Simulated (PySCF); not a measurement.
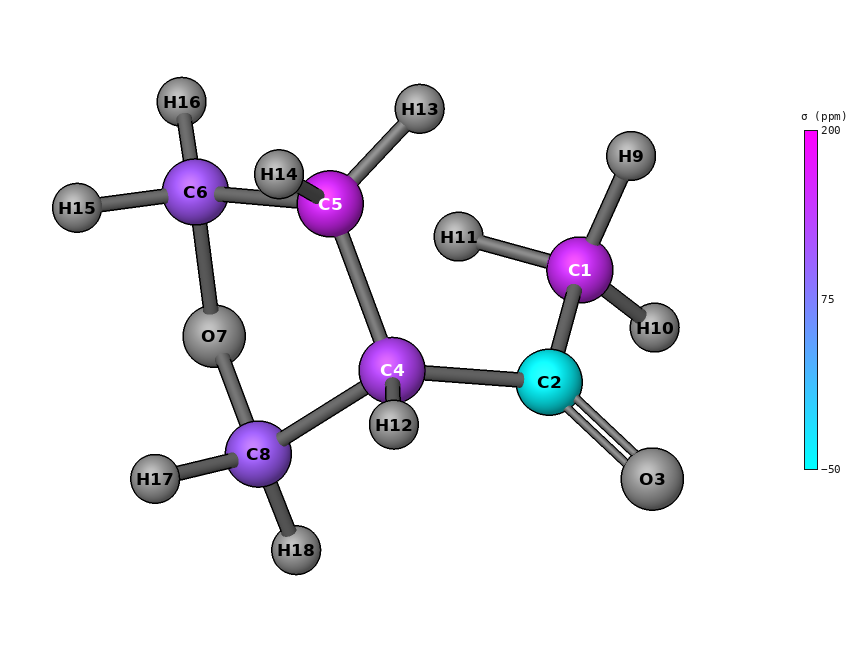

Atoms are coloured by their isotropic NMR shieldings (C only, the others grey). Geometry: a frame of a GFN2-xTB molecular-dynamics simulation, not a minimum. Level of theory: GIAO PBE0/pcSseg-1 NMR shielding, non-relativistic, gas phase (PySCF 2.14.0).

List the isotropic NMR shieldings of the C atoms.

```json
{"atom": "C1", "σ (ppm)": "154.6"}
{"atom": "C2", "σ (ppm)": "−44.1"}
{"atom": "C4", "σ (ppm)": "132.0"}
{"atom": "C5", "σ (ppm)": "162.0"}
{"atom": "C6", "σ (ppm)": "112.3"}
{"atom": "C8", "σ (ppm)": "108.2"}
```

Timing: the PBE0/pcSseg-1 NMR shielding run behind this (18 atoms in its input) took 81 s of wall time on one thread (processor not recorded).
